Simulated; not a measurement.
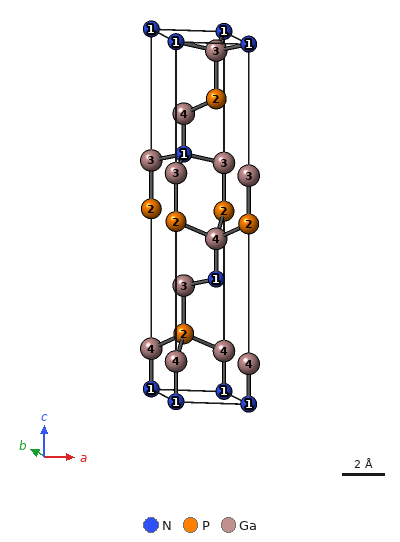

Figure 1. The starting structure (ball-and-stick view of the cell 3 times as large as that of the calculation, set on its symmetry axes, seen slightly off an axis; atoms are numbered from 1 in the order of the input). An atom can appear more than once, as a periodic image.

## Ga2PN: molecular dynamics (part 1 of 2)

Ga2PN (R3m, 4 atoms in the cell), computed with DFT, PBEsol, plane waves, PAW, no spin polarisation.

The structure was built on a prototype by a generator; it need not be a known phase. The geometry comes from this level: r2SCAN. It belongs to a series of runs on one base structure; here: NVT, Nosé–Hoover thermostat at 200 K. Figures and captions count atoms from 1; the log counts them from 0 in places.

### Input
```yaml
crystal:
  lattice:
    - [1.7612221345, 1.0168420734, 5.8167776007]
    - [-1.7612221345, 1.0168420734, 5.8167776007]
    - [0.0, -2.0336841469, 5.8167776007]
  atoms:
    - { symbol: "N", position: [0.0007122857, 0.0007122857, 0.0007122857] }
    - { symbol: P, position: [0.5012177282, 0.5012177282, 0.5012177282] }
    - { symbol: Ga, position: [0.6353887919, 0.6353887919, 0.6353887919] }
    - { symbol: Ga, position: [0.1126811942, 0.1126811942, 0.1126811942] }
kpoints:
  mp_grid: { grid: [4, 4, 4] }
hamiltonian:
  xc: pbesol
scf:
  occupations: { method: fermi_dirac, width: 0.02 }
md:
  ensemble: nvt_nose_hoover
  temperature: 200
  timestep: 1.0
  n_steps: 20
  initial_velocities: maxwell_boltzmann
  seed: 9314
```

Command:
```bash
dft run input.yaml --threads 4 --pin off --max-ram 3686MiB --backend cpu --events-out ev --progress --plain --runs-dir out
```

### Log
```
Warning: md: disabling space-group detection — thermal motion breaks the input geometry's symmetry, so no spatial operation reduces the k-mesh or symmetrises the density; time reversal is kept, so that k and −k are solved as one point where they differ and the mesh holds both, and exact exchange and, on two spinor components, a DFT+U term hold to it where the run has them: on two components no moment then forms, and a state that bears one, which a typed moment (crystal.atoms[].spin; refused beside efield: under a hybrid functional) reaches, can lie lower, under hf by electronvolts; crystal.symmetry.detect: false (a key that needs symmetry detection or time reversal refuses this as the deck is read) with time_reversal: false beside it drops time reversal too
basis.fft_grid_basis auto: the FFT boxes are laid along the combinations [[1, 0, -1], [0, 1, -1], [0, 0, 1]] of the cell's own vectors, 3.522, 3.522 and 6.162 Å long. The dense box has 24×24×45 points. Along the cell's own vectors, as sized, it would have 45×45×45, 3.52 times as many. Of the 6 symmetry operations that the crystal satisfies within crystal.symmetry.tolerance (time reversal apart; of a slab, those that keep its plane) the dense box along the cell's own vectors carries 6, and the one as laid loses 4 of those. basis.fft_grid_basis: typed keeps the cell's own vectors: state it where this run's energies or levels are differenced outside the engine with another run's, or held beside a run that keeps those vectors.
Engine: dft, aarch64-unknown-linux-gnu
Pseudopotentials: kind: paw
Pseudopotential: N, paw, valence charge 5, recommended cutoff 420 eV (normal), N.paw
Pseudopotential: P, paw, valence charge 5, recommended cutoff 420 eV (normal), P.paw
Pseudopotential: Ga, paw, valence charge 13, recommended cutoff 420 eV (normal), Ga.paw
Functional definition: PBEsol
  exchange = pbesol_x
  correlation = pbesol_c
Crystal: 4 atoms, lattice volume = 62.503 Å³
Basis set: ecut = 420 eV, 1219 PW (Γ), FFT grids on a1−a3, a2−a3, a3, exchange–correlation on 48×48×90 points (8 copies of the dense FFT grid, shifted against one another)
Bands: 22, of which v1, the nominal top of the filled ones, is band 18 counted from 1 (17 counted from 0)
Symmetry: 1 space group operations
k-points: 36 of 64 (time reversal used)
Non-local potential: N, projectors of the file, l = 0: 2, l = 1: 2, l = 2: 1
Non-local potential: P, projectors of the file, l = 0: 2, l = 1: 2, l = 2: 2
Non-local potential: Ga, projectors of the file, l = 0: 2, l = 1: 2, l = 2: 3, l = 3: 1
PAW form: soft (Blöchl's): semilocal exchange-correlation on the pseudo side does not see the compensation charge
PAW frozen core: N, regenerated for the run's functional, and the local potential with it (the file was generated under x = pbe(κ = 0.804, μ = 0.2195149727645171), c = pbe(β = 0.06672455060314922))
PAW frozen core: P, regenerated for the run's functional, and the local potential with it (the file was generated under x = pbe(κ = 0.804, μ = 0.2195149727645171), c = pbe(β = 0.06672455060314922))
PAW frozen core: Ga, regenerated for the run's functional, and the local potential with it (the file was generated under x = pbe(κ = 0.804, μ = 0.2195149727645171), c = pbe(β = 0.06672455060314922))
PAW one-centre angular grid: N, 110 points (default); XC on 64 Gauss nodes
PAW one-centre angular grid: P, 110 points (default); XC on 64 Gauss nodes
PAW one-centre angular grid: Ga, 590 points (default); XC on 64 Gauss nodes
Initial density: superposition of atomic densities (neutral atoms: chi_scale 0, normalization atom), corrected by the library's trained network
Initial wavefunctions: pseudopotential atomic-orbital guess
Functional: x = pbesol(κ = 0.804, μ = 0.12345679012345678), c = pbesol(β = 0.046)
SCF iter   1: F=—  HF=-8605.699731 eV  |F-HF|=—  |Δ(HF+E_count)|=         —  Δρ=9.42e-3  dr2=5.76e-2  ethr=1.77e-3  ⟨swp⟩=6.2  Hψ=3790  notcnv=0
preconditioner: auto → none  [insulator: Δε(μ)=0.099 eV  Ē_g=14.635 eV  σ=0.020 eV  W_gap=0.71  n_scr=16 (ndim 8)  ℏωp=28.2 eV  f_vac=0.006  D(μ)=1.34/eV (n_scr^D=2)  ε∞_Penn≈4.7]
SCF iter   2: F=—  HF=-8605.686637 eV  |F-HF|=—  |Δ(HF+E_count)|=   1.31e-2  Δρ=2.05e-3  dr2=3.54e-3  ethr=1.60e-4  ⟨swp⟩=2.7  Hψ=1439  notcnv=0
SCF iter   3: F=—  HF=-8605.686054 eV  |F-HF|=—  |Δ(HF+E_count)|=   5.82e-4  Δρ=8.77e-4  dr2=9.04e-4  ethr=9.84e-6  ⟨swp⟩=3.0  Hψ=1438  notcnv=0
SCF iter   4: F=—  HF=-8605.685858 eV  |F-HF|=—  |Δ(HF+E_count)|=   1.96e-4  Δρ=4.05e-4  dr2=4.86e-5  ethr=2.51e-6  ⟨swp⟩=2.1  Hψ=1055  notcnv=0
SCF iter   5: F=—  HF=-8605.685860 eV  |F-HF|=—  |Δ(HF+E_count)|=   2.00e-6  Δρ=7.85e-5  dr2=3.07e-6  ethr=1.35e-7  ⟨swp⟩=3.2  Hψ=1529  notcnv=0
SCF iter   6: F=—  HF=-8605.685859 eV  |F-HF|=—  |Δ(HF+E_count)|=   6.00e-7  Δρ=1.84e-5  dr2=9.76e-8  ethr=8.53e-9  ⟨swp⟩=2.0  Hψ=1447  notcnv=0
SCF iter   7: F=—  HF=-8605.685859 eV  |F-HF|=—  |Δ(HF+E_count)|=   7.23e-8  Δρ=4.38e-6  dr2=6.03e-9  ethr=2.71e-10  ⟨swp⟩=2.1  Hψ=1267  notcnv=0
SCF iter   8: F=-8605.685859 eV  HF=-8605.685859 eV  |F-HF|=3.35e-10  |Δ(HF+E_count)|=  3.87e-10  Δρ=1.16e-6  dr2=5.12e-10  ethr=1.11e-11  ⟨swp⟩=5.0  Hψ=3001  notcnv=0
SCF 1 converged in 8 iterations: F = -8605.685859 eV  dr2 = 5.12e-10
  greatest PAW one-centre occupation: 0.995 electrons in one spin orbital (limit 2), on the Ga atom at site 2 (counted from 0), in its partial waves of l = 2
md step     0: t =     0.00 fs  T =   200.0 K  F+E_penalty+E_count = -8605.68585926 eV  E_kin = 0.077556 eV  conserved = -8605.60830326 eV  (8 SCF iters)
Initial density: handed on by an earlier stage of this run
Initial wavefunctions: those handed on with the density
iter 1 solved again at ethr=2.25e-7 eV; its pass at ethr=3.10e-3 eV (dr2=8.11e-5 eV) is discarded
SCF iter   1: F=—  HF=-8605.685246 eV  |F-HF|=—  |Δ(HF+E_count)|=         —  Δρ=4.65e-4  dr2=9.34e-5  ethr=2.25e-7  ⟨swp⟩=3.0  Hψ=4657  notcnv=0
preconditioner: auto → none  [insulator: Δε(μ)=0.091 eV  Ē_g=14.654 eV  σ=0.020 eV  W_gap=0.66  n_scr=16 (ndim 8)  ℏωp=28.2 eV  f_vac=0.004  D(μ)=1.35/eV (n_scr^D=2)  ε∞_Penn≈4.7]
SCF iter   2: F=—  HF=-8605.685228 eV  |F-HF|=—  |Δ(HF+E_count)|=   1.78e-5  Δρ=1.94e-4  dr2=1.04e-5  ethr=2.25e-7  ⟨swp⟩=2.0  Hψ=990  notcnv=0
SCF iter   3: F=—  HF=-8605.685232 eV  |F-HF|=—  |Δ(HF+E_count)|=   4.07e-6  Δρ=6.87e-5  dr2=3.79e-6  ethr=2.90e-8  ⟨swp⟩=3.0  Hψ=1505  notcnv=0
SCF iter   4: F=—  HF=-8605.685227 eV  |F-HF|=—  |Δ(HF+E_count)|=   5.07e-6  Δρ=1.95e-5  dr2=2.10e-7  ethr=1.05e-8  ⟨swp⟩=2.9  Hψ=1441  notcnv=0
iter 5 did not close the SCF: its close was put off for the readings that it lacked (scf_convergence_deferred on its scf_iter line)
SCF iter   5: F=-8605.685227 eV  HF=-8605.685227 eV  |F-HF|=2.88e-9  |Δ(HF+E_count)|=   5.52e-9  Δρ=4.29e-6  dr2=3.87e-9  ethr=5.83e-10  ⟨swp⟩=2.5  Hψ=1101  notcnv=0
SCF iter   6: F=-8605.685227 eV  HF=-8605.685227 eV  |F-HF|=1.52e-9  |Δ(HF+E_count)|=   3.89e-9  Δρ=1.34e-6  dr2=9.37e-10  ethr=1.07e-11  ⟨swp⟩=3.0  Hψ=3198  notcnv=0
SCF 2 converged in 6 iterations: F = -8605.685227 eV  dr2 = 9.37e-10
md step     1: t =     1.00 fs  T =   198.4 K  F+E_penalty+E_count = -8605.68522720 eV  E_kin = 0.076924 eV  conserved = -8605.60830290 eV  (6 SCF iters)
[... from here on the SCF iterations and repeated set-up lines of each step are left out, up to the last step ...]
SCF 3 converged in 6 iterations: F = -8605.684400 eV  dr2 = 8.00e-10
md step     2: t =     2.00 fs  T =   196.2 K  F+E_penalty+E_count = -8605.68440013 eV  E_kin = 0.076098 eV  conserved = -8605.60830237 eV  (6 SCF iters)
SCF 4 converged in 6 iterations: F = -8605.683388 eV  dr2 = 3.22e-10
md step     3: t =     3.00 fs  T =   193.6 K  F+E_penalty+E_count = -8605.68338837 eV  E_kin = 0.075087 eV  conserved = -8605.60830168 eV  (6 SCF iters)
SCF 5 converged in 6 iterations: F = -8605.682205 eV  dr2 = 1.97e-10
md step     4: t =     4.00 fs  T =   190.6 K  F+E_penalty+E_count = -8605.68220520 eV  E_kin = 0.073906 eV  conserved = -8605.60830083 eV  (6 SCF iters)
SCF 6 converged in 2 iterations: F = -8605.680867 eV  dr2 = 1.15e-10
md step     5: t =     5.00 fs  T =   187.1 K  F+E_penalty+E_count = -8605.68086660 eV  E_kin = 0.072570 eV  conserved = -8605.60829979 eV  (2 SCF iters)
SCF 7 converged in 2 iterations: F = -8605.679391 eV  dr2 = 8.50e-10
md step     6: t =     6.00 fs  T =   183.3 K  F+E_penalty+E_count = -8605.67939107 eV  E_kin = 0.071098 eV  conserved = -8605.60829859 eV  (2 SCF iters)
SCF 8 converged in 2 iterations: F = -8605.677799 eV  dr2 = 2.36e-9
md step     7: t =     7.00 fs  T =   179.3 K  F+E_penalty+E_count = -8605.67779940 eV  E_kin = 0.069511 eV  conserved = -8605.60829725 eV  (2 SCF iters)
SCF 9 converged in 2 iterations: F = -8605.676115 eV  dr2 = 2.83e-9
md step     8: t =     8.00 fs  T =   174.9 K  F+E_penalty+E_count = -8605.67611451 eV  E_kin = 0.067833 eV  conserved = -8605.60829580 eV  (2 SCF iters)
SCF 10 converged in 3 iterations: F = -8605.674361 eV  dr2 = 1.68e-9
md step     9: t =     9.00 fs  T =   170.4 K  F+E_penalty+E_count = -8605.67436128 eV  E_kin = 0.066088 eV  conserved = -8605.60829426 eV  (3 SCF iters)
SCF 11 converged in 7 iterations: F = -8605.672566 eV  dr2 = 2.54e-9
md step    10: t =    10.00 fs  T =   165.8 K  F+E_penalty+E_count = -8605.67256636 eV  E_kin = 0.064303 eV  conserved = -8605.60829257 eV  (7 SCF iters)
SCF 12 converged in 3 iterations: F = -8605.670758 eV  dr2 = 7.81e-10
md step    11: t =    11.00 fs  T =   161.2 K  F+E_penalty+E_count = -8605.67075773 eV  E_kin = 0.062506 eV  conserved = -8605.60829082 eV  (3 SCF iters)
SCF 13 converged in 3 iterations: F = -8605.668964 eV  dr2 = 8.06e-10
md step    12: t =    12.00 fs  T =   156.6 K  F+E_penalty+E_count = -8605.66896417 eV  E_kin = 0.060727 eV  conserved = -8605.60828904 eV  (3 SCF iters)
SCF 14 converged in 3 iterations: F = -8605.667214 eV  dr2 = 1.72e-9
md step    13: t =    13.00 fs  T =   152.1 K  F+E_penalty+E_count = -8605.66721446 eV  E_kin = 0.058993 eV  conserved = -8605.60828731 eV  (3 SCF iters)
SCF 15 converged in 2 iterations: F = -8605.665537 eV  dr2 = 2.19e-9
md step    14: t =    14.00 fs  T =   147.9 K  F+E_penalty+E_count = -8605.66553661 eV  E_kin = 0.057334 eV  conserved = -8605.60828568 eV  (2 SCF iters)
SCF 16 converged in 3 iterations: F = -8605.663957 eV  dr2 = 1.93e-9
md step    15: t =    15.00 fs  T =   143.8 K  F+E_penalty+E_count = -8605.66395710 eV  E_kin = 0.055775 eV  conserved = -8605.60828418 eV  (3 SCF iters)
SCF 17 converged in 2 iterations: F = -8605.662500 eV  dr2 = 7.85e-10
md step    16: t =    16.00 fs  T =   140.1 K  F+E_penalty+E_count = -8605.66250017 eV  E_kin = 0.054342 eV  conserved = -8605.60828285 eV  (2 SCF iters)
SCF 18 converged in 2 iterations: F = -8605.661187 eV  dr2 = 2.47e-9
md step    17: t =    17.00 fs  T =   136.8 K  F+E_penalty+E_count = -8605.66118729 eV  E_kin = 0.053055 eV  conserved = -8605.60828170 eV  (2 SCF iters)
SCF 19 converged in 2 iterations: F = -8605.660037 eV  dr2 = 3.95e-9
md step    18: t =    18.00 fs  T =   133.9 K  F+E_penalty+E_count = -8605.66003666 eV  E_kin = 0.051933 eV  conserved = -8605.60828077 eV  (2 SCF iters)
SCF 20 converged in 2 iterations: F = -8605.659063 eV  dr2 = 2.90e-9
md step    19: t =    19.00 fs  T =   131.5 K  F+E_penalty+E_count = -8605.65906284 eV  E_kin = 0.050990 eV  conserved = -8605.60828010 eV  (2 SCF iters)
iter 1 solved again at ethr=6.93e-8 eV; its pass at ethr=3.10e-3 eV (dr2=2.49e-5 eV) is discarded
SCF iter   1: F=—  HF=-8605.658285 eV  |F-HF|=—  |Δ(HF+E_count)|=         —  Δρ=3.50e-4  dr2=2.48e-5  ethr=6.93e-8  ⟨swp⟩=3.0  Hψ=4587  notcnv=0
preconditioner: auto → Kerker (q_TF=auto, 2.489 Å⁻¹)  [metal: Δε(μ)=0.031 eV  Ē_g=14.659 eV  σ=0.020 eV  W_gap=0.37  n_scr=16 (ndim 8)  ℏωp=28.2 eV  f_vac=0.004  D(μ)=0.75/eV (n_scr^D=2)]
SCF iter   2: F=—  HF=-8605.658280 eV  |F-HF|=—  |Δ(HF+E_count)|=   5.31e-6  Δρ=1.85e-4  dr2=8.13e-6  ethr=6.90e-8  ⟨swp⟩=1.0  Hψ=792  notcnv=0
SCF iter   3: F=—  HF=-8605.658276 eV  |F-HF|=—  |Δ(HF+E_count)|=   4.19e-6  Δρ=2.14e-5  dr2=3.84e-7  ethr=2.26e-8  ⟨swp⟩=2.6  Hψ=1459  notcnv=0
SCF iter   4: F=—  HF=-8605.658276 eV  |F-HF|=—  |Δ(HF+E_count)|=   9.84e-7  Δρ=1.27e-5  dr2=1.25e-7  ethr=1.07e-9  ⟨swp⟩=2.0  Hψ=1449  notcnv=0
SCF iter   5: F=—  HF=-8605.658276 eV  |F-HF|=—  |Δ(HF+E_count)|=   5.47e-8  Δρ=4.08e-6  dr2=2.21e-8  ethr=3.47e-10  ⟨swp⟩=2.0  Hψ=1434  notcnv=0
SCF iter   6: F=—  HF=-8605.658276 eV  |F-HF|=—  |Δ(HF+E_count)|=  6.35e-10  Δρ=2.40e-6  dr2=5.38e-9  ethr=1.11e-11  ⟨swp⟩=5.1  Hψ=3052  notcnv=0
SCF iter   7: F=-8605.658276 eV  HF=-8605.658276 eV  |F-HF|=1.56e-9  |Δ(HF+E_count)|=   1.42e-9  Δρ=9.84e-7  dr2=2.05e-9  ethr=1.11e-11  ⟨swp⟩=4.4  Hψ=2906  notcnv=0
SCF 21 converged in 7 iterations: F = -8605.658276 eV  dr2 = 2.05e-9
md step    20: t =    20.00 fs  T =   129.6 K  F+E_penalty+E_count = -8605.65827643 eV  E_kin = 0.050238 eV  conserved = -8605.60827968 eV  (7 SCF iters)
```

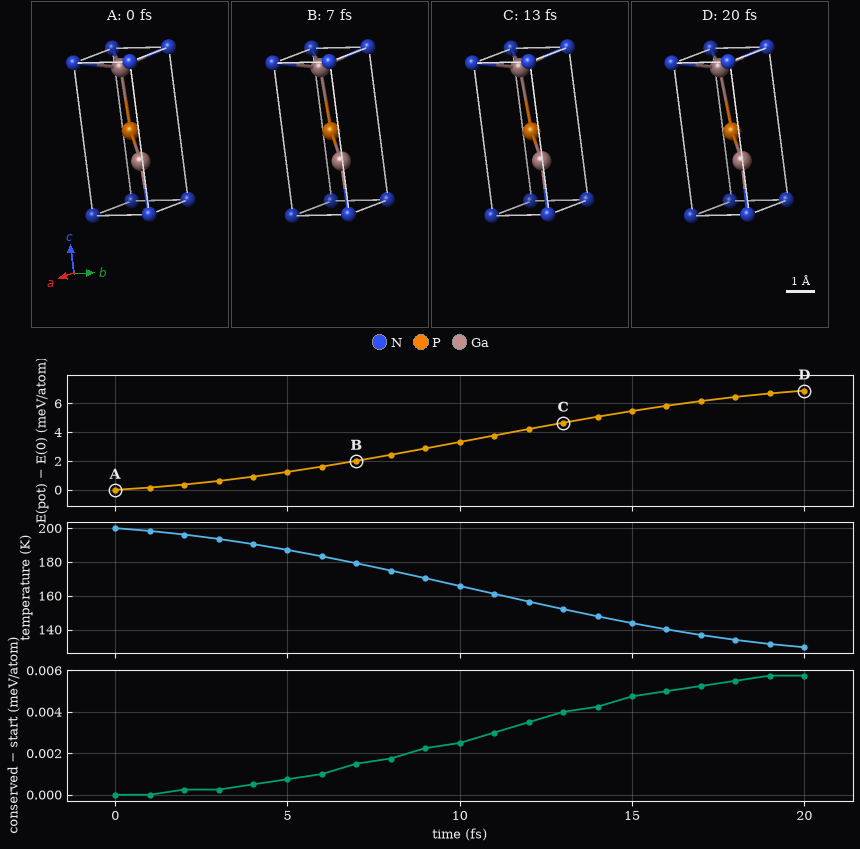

Figure 2. Frames of the molecular dynamics (ball-and-stick, reduced simulation cell, seen slightly off an axis) above the curves, on which the letters mark them. The trajectory kept here has 21 frames over 20 fs. The temperature starts at 200 K, ranges from 130 to 200 K and averages 145 K over the second half. The potential energy ends 6.9 meV/atom above its first value. The conserved quantity stays within 0.0058 meV/atom. With the common drift removed, the root-mean-square displacement is 0.05 Å.

```
SCF converged after 7 iterations
Free energy (F): -8605.658276 eV
Harris-Foulkes:  -8605.658276 eV  (|F-HF|=1.56e-9)
Internal energy: -8605.657338 eV  (E = F + TS)
E sigma→0 (E₀):  -8605.657807 eV
Entropy (-TS):   -0.000938 eV (-0.235 meV/atom)
Fermi energy:    9.011669 eV
--- Per-component energies (eV) ---
  E_band       = -80.315016
  E_kinetic    = 431.239262
  E_local      = -4289.981659  (includes V_loc(G=0)·N_el)
  E_nonlocal   = 935.491312
  E_hartree    = 1975.056502
  E_xc         = -257.301324
  E_vxc        = -252.696779  (∫ρ·V_xc dr)
  E_paw        = -4578.587011  (= ΣΔE_a)
  E_vpaw       = -854.479520  (= ΣTr[D̂ρ^β])
  E_aug_tail   = -0.000188  (compensation charges beyond the density's cutoff)
  E_ewald      = -2823.374382
  E_core_change = 1.800151  (= ΣΔE_core)
  E_smearing   = -0.000938  (= −TS)
  E_closure    = 0.000000  (closes the sum)
  Σ components = -8605.658276   (vs F -8605.658276, Δ=0.00e0)
--- Forces (eV/Å), atoms counted from 1 ---
  atom   1  N     -0.19316932    -0.11653917    -0.00302990
  atom   2  P     -0.00979359     0.02712645     0.65126151
  atom   3  Ga     0.09577943    -0.01866027     0.00237009
  atom   4  Ga     0.10718649     0.10807928    -0.65061186
  max |Σ_I F_I| component: 1.02e-5 eV/Å
--- MD trajectory: 20 steps, t = 0.0 → 20.0 fs ---
  final state: T = 129.6 K   F+E_penalty+E_count = -8605.65827643 eV   E_kin = 0.050238 eV
  conserved energy: peak-to-peak 2.358e-5 eV (5.896e-6 eV/atom) over 20.0 fs
```

Timing: the PBEsol dynamics run behind this (4 atoms in its input) needed 29 s (wall time) on 4 threads of Arm Neoverse N1, with a peak memory of 0.43 GiB. The host was shared, so the time is rough. The program was a development build.
